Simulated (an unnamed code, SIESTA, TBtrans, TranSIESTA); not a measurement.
# 5 layers of CaO(001) between Ta(100) leads (relaxed at zero bias, lead layers held): electron transport, part 5 of 6

Which level of theory is enough for the transmission of 5 layers of CaO(001) between Ta(100) leads (relaxed at zero bias, lead layers held)? The current runs along the third cell vector; the first and last atoms are layers of the leads.

SIESTA 5.4.2, the unnamed code, TranSIESTA 5.4.2 and TBtrans 5.4.2; PBE, numerical atomic orbitals (DZP), PseudoDojo norm-conserving files converted to PSML; other levels are named step by step (the session's first sound run).

So far, conductance (G₀): step 6 (T(E) at 0 V, case PBE, DZP) 2.5e-5; step 8 (case basis TZP) 3.1e-5. Also open channels of the lead: step 6 2.56.

### Step 10. Transmission at zero bias, case functional LDA

This step: LDA, numerical atomic orbitals (DZP), PseudoDojo norm-conserving files converted to PSML; open system by non-equilibrium Green functions (TBtrans 5.4.2).

File TBT.fdf:

```
TS.Voltage 0 eV
%block TBT.k
  16 0 0 0.0
  0 16 0 0.0
  0 0 1 0.0
%endblock TBT.k
%block TBT.Contour.line
  from -1.02 eV to 1.02 eV
  delta 0.04 eV
  method mid-rule
%endblock TBT.Contour.line
TBT.T.Bulk true
TBT.DOS.Gf true
TBT.T.Eig 0
TBT.Elecs.Eta 0.0001 eV
%include DEV.fdf
```

The run is started by

```bash
$ OMP_NUM_THREADS=1 mpirun -n 4 tbtrans TBT.fdf > lda.tbt0.out
```

Log:

```text
[set-up: chosen lines alone; mixer, timer, moment and ruler lines and repeats of a warning are left out throughout]
                           *  WELCOME TO TBtrans  *
reinit: Reading from file TBT.fdf
reinit: System Label: DEV
tbt: Number of transport k-points = 130
tbt: Electronic temperature (reference)             =  300.0000 K
tbt: No applied bias
tbt:           >> Electrodes <<
tbt: >> Left
tbt:   Chemical shift                               =    0.000000 eV
tbt:   Electronic temperature                       =  300.000000 K
[...]
tbt:   Chemical shift                               =    0.000000 eV
tbt:   Electronic temperature                       =  300.000000 K
tbt:   Electrode self-energy imaginary Eta          =  0.1000E-03 eV
ts:              >> TBtrans contour <<
 Left principal cell is perfect!
 Right principal cell is perfect!
Region (15): [A]-device
  [ 5 -- 19 ]
  [ 1 -- 4 ]
  [ 20 -- 23 ]
  [ 16 -- 19 ]
Region (4): [TRI] device region
tbt: Estimated file size of DEV.TBT.nc: 9.115 MB
[...]
Currents (ensure entire Fermi function window):
Left -> Right, V [V] / I [A]:  0.00000     V /  0.00000     A
Left -> Right, V [V] / P [W]:  0.00000     V /  0.00000     W
```

One spin. Transmission against energy, zero at the Fermi level:

| energy (eV) | transmission |
| --- | --- |
| -1.000 | 1.2e-5 |
| -0.840 | 2.0e-5 |
| -0.680 | 9.8e-6 |
| -0.520 | 1.7e-5 |
| -0.400 | 1.1e-5 |
| -0.240 | 1.7e-5 |
| -0.080 | 2.1e-5 |
| 0.000 | 4.0e-5 |
| 0.080 | 4.9e-5 |
| 0.240 | 1.4e-4 |
| 0.360 | 0.0134 |
| 0.400 | 0.00299 |
| 0.480 | 0.00926 |
| 0.520 | 0.00827 |
| 0.680 | 1.5e-4 |
| 0.800 | 0.00873 |
| 0.840 | 0.00114 |
| 1.000 | 0.00991 |

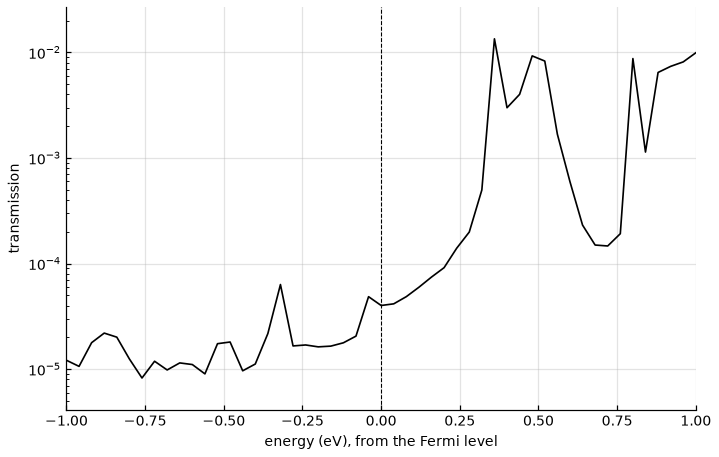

Transmission against energy.

The conductance is 4.1e-5 G0, 1.6 times that of the case PBE, DZP. Per area that is a resistance of 34.5 Ω µm².

### Step 11. Self-consistent junction, 0 V, case basis SZ

This step: PBE, numerical atomic orbitals (SZ), PseudoDojo norm-conserving files converted to PSML; open system by non-equilibrium Green functions (TranSIESTA 5.4.2).

Changed here: basis SZ. A smaller basis is cheaper as a rule and a larger one more complete; the conductance shows what that is worth. The electrode was run again at this level first.

File DEV.fdf:

```
SystemLabel DEV
NumberOfAtoms 23
NumberOfSpecies 3
%block ChemicalSpeciesLabel
  1 73 Ta
  2 8 O
  3 20 Ca
%endblock ChemicalSpeciesLabel
LatticeConstant 1.0 Ang
%block LatticeVectors
  3.320000 0.000000 0.000000
  0.000000 3.320000 0.000000
  0.000000 0.000000 34.080000
%endblock LatticeVectors
AtomicCoordinatesFormat Ang
%block AtomicCoordinatesAndAtomicSpecies
  0.000000 0.000000 0.830000 1
  1.660000 1.660000 2.490000 1
  0.000000 0.000000 4.150000 1
  1.660000 1.660000 5.810000 1
  0.000000 -0.000000 7.484568 1
  1.660000 1.660000 8.871327 1
  1.660000 1.660000 11.204460 2
  0.000000 0.000000 11.148776 3
  0.000000 0.000000 13.694876 2
  1.660000 1.660000 13.698625 3
  1.660000 1.660000 16.207404 2
  0.000000 0.000000 16.208378 3
  0.000000 -0.000000 18.719322 2
  1.660000 1.660000 18.714918 3
  1.660000 1.660000 21.199784 2
  -0.000000 0.000000 21.256891 3
  1.660000 1.660000 23.535647 1
  0.000000 -0.000000 24.924053 1
  1.660000 1.660000 26.611900 1
  0.000000 0.000000 28.270000 1
  1.660000 1.660000 29.930000 1
  0.000000 0.000000 31.590000 1
  1.660000 1.660000 33.250000 1
%endblock AtomicCoordinatesAndAtomicSpecies
XC.Functional GGA
XC.Authors PBE
PAO.BasisSize SZ
PAO.EnergyShift 0.01 Ry
PAO.SplitNorm 0.15
Mesh.Cutoff 300 Ry
ElectronicTemperature 300 K
Spin non-polarized
MaxSCFIterations 200
SCF.MustConverge true
SCF.DM.Tolerance 0.002
SCF.H.Tolerance 0.03 eV
TS.SCF.DM.Tolerance 0.0001
TS.SCF.H.Tolerance 2.205e-04 Ry
SCF.Mixer.Method Pulay
SCF.Mixer.Weight 0.05
SCF.Mixer.History 10
WriteMullikenPop 1
%block kgrid.MonkhorstPack
  8 0 0 0.0
  0 8 0 0.0
  0 0 2 0.0
%endblock kgrid.MonkhorstPack
%block TS.Elecs
  Left
  Right
%endblock TS.Elecs
%block TS.Elec.Left
  HS ELEC.TSHS
  DM-init bulk
  chemical-potential Left
  semi-inf-direction -A3
  electrode-position 1
  bulk true
  Eta 0.0001 eV
  Out-of-core true
  tbt.Out-of-core false
%endblock TS.Elec.Left
%block TS.Elec.Right
  HS ELEC.TSHS
  DM-init bulk
  chemical-potential Right
  semi-inf-direction +A3
  electrode-position end -1
  bulk true
  Eta 0.0001 eV
  Out-of-core true
  tbt.Out-of-core false
%endblock TS.Elec.Right
%block TS.ChemPots
  Left
  Right
%endblock TS.ChemPots
%block TS.ChemPot.Left
  mu V/2
  contour.eq
    begin
      C-Left
      T-Left
    end
%endblock TS.ChemPot.Left
%block TS.Contour.C-Left
  part circle
  from -90.0 eV + V/2 to -10 kT + V/2
  points 40
  method g-legendre
%endblock TS.Contour.C-Left
%block TS.Contour.T-Left
  part tail
  from prev to inf
  points 10
  method g-fermi
%endblock TS.Contour.T-Left
%block TS.ChemPot.Right
  mu -V/2
  contour.eq
    begin
      C-Right
      T-Right
    end
%endblock TS.ChemPot.Right
%block TS.Contour.C-Right
  part circle
  from -90.0 eV - V/2 to -10 kT - V/2
  points 40
  method g-legendre
%endblock TS.Contour.C-Right
%block TS.Contour.T-Right
  part tail
  from prev to inf
  points 10
  method g-fermi
%endblock TS.Contour.T-Right
TS.Elecs.Neglect.Principal true
TS.Contours.Eq.Pole 2.5 eV
%block TS.Contours.nEq
  neq
%endblock TS.Contours.nEq
%block TS.Contour.nEq.neq
  part line
  from -|V|/2 - 5 kT to |V|/2 + 5 kT
  delta 0.02 eV
  method mid-rule
%endblock TS.Contour.nEq.neq
Diag.ParallelOverK true
SaveElectrostaticPotential true
DM.UseSaveDM true
SolutionMethod transiesta
TS.Voltage 0 eV
TS.SCF.dQ.Converge false
TS.Contours.nEq.Eta 0.005 eV
```

The run is started by

```bash
$ OMP_NUM_THREADS=1 mpirun -n 4 siesta DEV.fdf > sz.scf0.out
```

Log:

```text
[...]
initatomlists: Number of atoms, orbitals, and projectors:     23   175   571
siesta: k-grid: Number of k-points = 77
ts: Voltage                                         =    0.0000 Volts
Attempting to read DM, EDM from TSDE file... Failed...
Attempting to read DM from file... Failed...
InitMesh: MESH = 36 x 36 x 360 = 466560
[...]
iscf     Eharris(eV)        E_KS(eV)     FreeEng(eV)     dDmax    Ef(eV) dHmax(eV)
[...]
ts-scf:   12   -35394.322753   -35394.244653   -35394.244653  0.007534 -2.226770  0.160676
[...]
ts-scf:   14   -35394.252901   -35394.249050   -35394.249050  0.000613 -2.226770  0.001452
ts-q:   143.850    50.828     1.149    50.828     1.156 -0.163E-01
ts-scf:   15   -35394.249208   -35394.249116   -35394.249116  0.000011 -2.226770  0.000812
[...]
SCF Convergence by DM+H criterion
max |DM_out - DM_in|         :     0.0000111460
max |H_out - H_in|      (eV) :     0.0008123781
     Q(TS) - Q(dev)          :    -0.0163174759
SCF cycle converged after 15 iterations
Total charge                  [Q]  :    248.98368
Excess charge                [dQ]  : -1.63175E-02
siesta:         Total =  -30478.333470
siesta:         Fermi =      -2.226770
Job completed
```

The potential energy less E_F, planar mean oscillates, so the rows of the table below give means over windows of 2.5 Å about each position, cut where the curve ends. Its first 14 maxima inside the range that stand out by 2 % of the span (Å: eV): 1.7: -8.47, 3.3: -8.44, 5.0: -8.56, 6.6: -8.21, 8.1: -13.0, 10.0: -5.95, 12.4: -6.19, 15.0: -5.97, 17.4: -6.00, 20.0: -6.21, 22.4: -5.93, 24.2: -12.9, 25.8: -8.31, 27.4: -8.80. Its first 14 minima: 0.8: -21.5, 2.5: -21.8, 4.2: -21.9, 5.8: -21.9, 7.5: -22.1, 8.9: -22.4, 11.2: -26.4, 13.7: -26.0, 16.3: -25.5, 18.7: -26.0, 21.3: -26.1, 23.6: -22.5, 24.9: -22.2, 26.6: -21.9.

Electrostatic, planar mean. Potential energy less E_F, planar mean against z; means over each step:

| z (Å) | potential energy less E_F, planar mean (eV) |
| --- | --- |
| 0.0 | -16.2 |
| 2.5 | -13.5 |
| 5.0 | -16.3 |
| 7.5 | -15.3 |
| 10.0 | -14.0 |
| 12.5 | -13.0 |
| 15.0 | -12.9 |
| 17.5 | -13.0 |
| 20.0 | -13.1 |
| 22.5 | -13.9 |
| 25.0 | -15.1 |
| 27.5 | -16.3 |
| 30.0 | -13.5 |
| 32.5 | -16.1 |

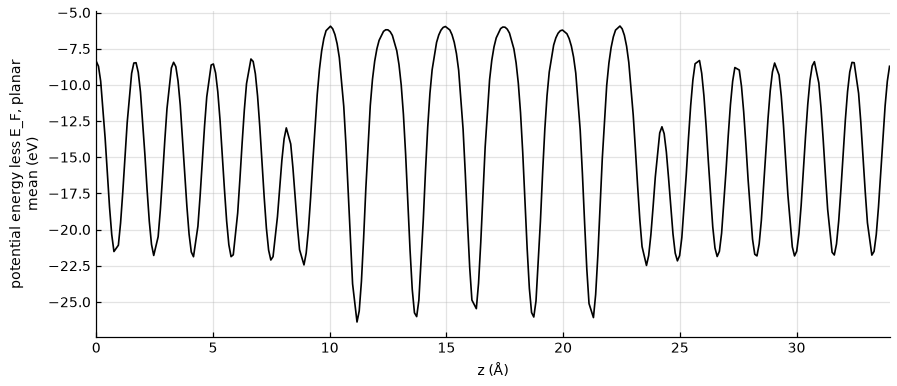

Potential energy less E_F, planar mean against z.

The open region is not held to a fixed charge; it ends 0.016 electron under neutrality, which is small.

### Step 12. T(E) at 0 V, case basis SZ

This step: PBE, numerical atomic orbitals (SZ), PseudoDojo norm-conserving files converted to PSML; open system by non-equilibrium Green functions (TBtrans 5.4.2).

TBT.fdf is that of step 10.

The run is started by

```bash
$ OMP_NUM_THREADS=1 mpirun -n 4 tbtrans TBT.fdf > sz.tbt0.out
```

Log:

```text
[set-up: chosen lines alone; mixer, timer, moment and ruler lines and repeats of a warning are left out throughout]
                           *  WELCOME TO TBtrans  *
reinit: Reading from file TBT.fdf
reinit: System Label: DEV
tbt: Number of transport k-points = 130
tbt: Electronic temperature (reference)             =  300.0000 K
tbt: No applied bias
tbt:           >> Electrodes <<
tbt: >> Left
tbt:   Chemical shift                               =    0.000000 eV
tbt:   Electronic temperature                       =  300.000000 K
[...]
tbt:   Chemical shift                               =    0.000000 eV
tbt:   Electronic temperature                       =  300.000000 K
tbt:   Electrode self-energy imaginary Eta          =  0.1000E-03 eV
ts:              >> TBtrans contour <<
 Left principal cell is perfect!
 Right principal cell is perfect!
Region (15): [A]-device
  [ 5 -- 19 ]
  [ 1 -- 4 ]
  [ 20 -- 23 ]
  [ 16 -- 19 ]
Region (3): [TRI] device region
tbt: Estimated file size of DEV.TBT.nc: 4.510 MB
[...]
Currents (ensure entire Fermi function window):
Left -> Right, V [V] / I [A]:  0.00000     V /  0.00000     A
Left -> Right, V [V] / P [W]:  0.00000     V /  0.00000     W
```

One spin. Transmission against energy, zero at the Fermi level:

| energy (eV) | transmission |
| --- | --- |
| -1.000 | 0.00152 |
| -0.920 | 0.00189 |
| -0.800 | 0.00210 |
| -0.720 | 0.00542 |
| -0.600 | 0.00333 |
| -0.520 | 0.00454 |
| -0.400 | 0.00605 |
| -0.320 | 0.00677 |
| -0.200 | 0.0122 |
| -0.160 | 0.0189 |
| -0.120 | 0.0179 |
| -0.040 | 0.0294 |
| 0.000 | 0.0249 |
| 0.120 | 0.00455 |
| 0.200 | 0.00261 |
| 0.320 | 0.00660 |
| 0.400 | 0.00321 |
| 0.480 | 0.00626 |
| 0.520 | 0.0176 |
| 0.600 | 0.0141 |
| 0.720 | 0.0281 |
| 0.760 | 0.0350 |
| 0.800 | 0.0306 |
| 0.840 | 0.0402 |
| 0.880 | 0.0332 |
| 1.000 | 0.0171 |

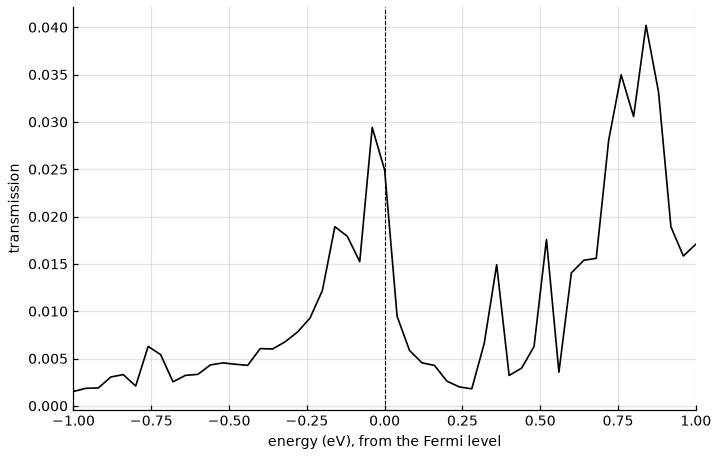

Transmission, plotted against energy.

The conductance is 0.0191 G0, 758 times that of the case PBE, DZP. That is a thermal mean; T at the Fermi level itself gives 0.0249 G0, and T(E) is not smooth near it. Per area that is a resistance of 0.0743 Ω µm².

### Step 13. Self-consistent junction, 0 V, case basis SZP

This step: PBE, numerical atomic orbitals (SZP), PseudoDojo norm-conserving files converted to PSML; open system by non-equilibrium Green functions (TranSIESTA 5.4.2).

Changed here: basis SZP. A smaller basis is cheaper as a rule and a larger one more complete; the conductance shows what that is worth. The electrode was run again at this level first.

Changes to DEV.fdf since step 11:

```diff
@@ -42,3 +42,3 @@
 XC.Authors PBE
-PAO.BasisSize SZ
+PAO.BasisSize SZP
 PAO.EnergyShift 0.01 Ry
```

The run is started by

```bash
$ OMP_NUM_THREADS=1 mpirun -n 4 siesta DEV.fdf > szp.scf0.out
```

Log:

```text
[...]
initatomlists: Number of atoms, orbitals, and projectors:     23   254   571
siesta: k-grid: Number of k-points = 77
ts: Voltage                                         =    0.0000 Volts
Attempting to read DM, EDM from TSDE file... Failed...
Attempting to read DM from file... Failed...
InitMesh: MESH = 36 x 36 x 360 = 466560
[...]
iscf     Eharris(eV)        E_KS(eV)     FreeEng(eV)     dDmax    Ef(eV) dHmax(eV)
[...]
ts-scf:   13   -35244.479573   -35244.460704   -35244.460704  0.000220 -3.636843  0.006745
[...]
ts-scf:   15   -35244.461335   -35244.461130   -35244.461130  0.000012 -3.636843  0.004899
ts-q:   143.492    50.245     1.512    50.245     1.734 -0.169E-01
ts-scf:   16   -35244.453957   -35244.457547   -35244.457547  0.000092 -3.636843  0.002362
[...]
SCF Convergence by DM+H criterion
max |DM_out - DM_in|         :     0.0000923506
max |H_out - H_in|      (eV) :     0.0023617004
     Q(TS) - Q(dev)          :    -0.0169318758
SCF cycle converged after 16 iterations
Total charge                  [Q]  :    248.98307
Excess charge                [dQ]  : -1.69319E-02
siesta:         Total =  -30532.752232
siesta:         Fermi =      -3.636843
Job completed
```

The potential energy less E_F, planar mean oscillates, so the rows of the table below give means over windows of 2.5 Å about each position, cut where the curve ends. Its first 14 maxima inside the range that stand out by 2 % of the span (Å: eV): 1.7: -7.09, 3.3: -7.09, 5.0: -7.25, 6.6: -6.69, 8.1: -11.9, 10.0: -2.92, 12.4: -3.01, 15.0: -3.24, 17.4: -3.27, 20.0: -3.04, 22.4: -2.94, 24.2: -11.9, 25.8: -6.84, 27.4: -7.29. Its first 14 minima: 0.8: -20.1, 2.5: -20.4, 4.2: -20.5, 5.8: -20.6, 7.5: -20.6, 8.9: -20.9, 11.2: -24.3, 13.7: -24.5, 16.3: -24.1, 18.7: -24.5, 21.3: -23.9, 23.6: -21.1, 24.9: -20.8, 26.6: -20.5.

Electrostatic, planar mean. The potential energy less E_F, planar mean by z; means over each step:

| z (Å) | potential energy less E_F, planar mean (eV) |
| --- | --- |
| 0.0 | -14.8 |
| 2.5 | -12.1 |
| 5.0 | -15.0 |
| 7.5 | -14.0 |
| 10.0 | -11.6 |
| 12.5 | -10.4 |
| 15.0 | -10.7 |
| 17.5 | -10.8 |
| 20.0 | -10.5 |
| 22.5 | -11.5 |
| 25.0 | -13.8 |
| 27.5 | -14.8 |
| 30.0 | -12.0 |
| 32.5 | -14.7 |

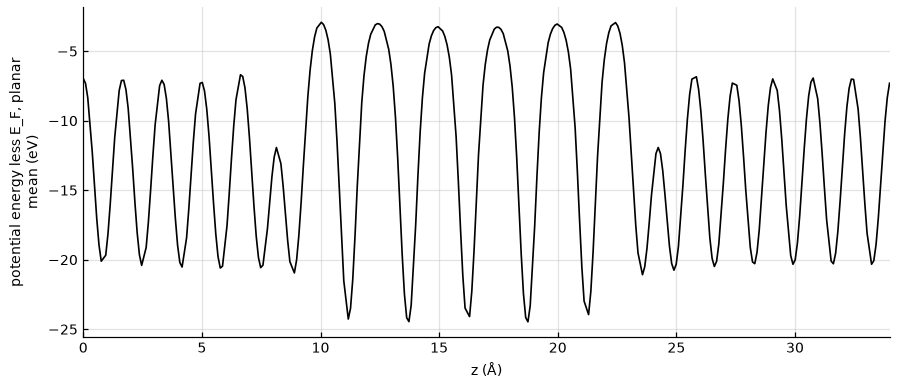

Potential energy less E_F, planar mean, plotted against z.

The open region is not held to a fixed charge; it ends 0.017 electron under neutrality, which is small. The largest force on an atom between the electrode layers and over 3 Å from them is 0.99 eV/Å.

### Step 14. T(E) at 0 V, case basis SZP

This step: PBE, numerical atomic orbitals (SZP), PseudoDojo norm-conserving files converted to PSML; open system by non-equilibrium Green functions (TBtrans 5.4.2).

TBT.fdf is that of step 12.

The run is started by

```bash
$ OMP_NUM_THREADS=1 mpirun -n 4 tbtrans TBT.fdf > szp.tbt0.out
```

Log:

```text
[set-up: chosen lines alone; mixer, timer, moment and ruler lines and repeats of a warning are left out throughout]
                           *  WELCOME TO TBtrans  *
reinit: Reading from file TBT.fdf
reinit: System Label: DEV
tbt: Number of transport k-points = 130
tbt: Electronic temperature (reference)             =  300.0000 K
tbt: No applied bias
tbt:           >> Electrodes <<
tbt: >> Left
tbt:   Chemical shift                               =    0.000000 eV
tbt:   Electronic temperature                       =  300.000000 K
[...]
tbt:   Chemical shift                               =    0.000000 eV
tbt:   Electronic temperature                       =  300.000000 K
tbt:   Electrode self-energy imaginary Eta          =  0.1000E-03 eV
ts:              >> TBtrans contour <<
 Left principal cell is perfect!
 Right principal cell is perfect!
Region (15): [A]-device
  [ 5 -- 19 ]
  [ 1 -- 4 ]
  [ 20 -- 23 ]
  [ 16 -- 19 ]
Region (3): [TRI] device region
tbt: Estimated file size of DEV.TBT.nc: 6.509 MB
[...]
Currents (ensure entire Fermi function window):
Left -> Right, V [V] / I [A]:  0.00000     V /  0.00000     A
Left -> Right, V [V] / P [W]:  0.00000     V /  0.00000     W
```

(Part 5 of 6 ends here.)

[Logs are printed without paths, hosts, clocks, repeated set-up lines and the standing remarks that a program may print on its own settings, such as how far it seeks lower states.]

[Hosts, paths, dates, database ids (printed as entryN), source tags and the programs' standing remarks are cut or masked in the printed files.]

[The hand estimate by Mott's formula is printed only where it lies within 25 % of the full integral.]
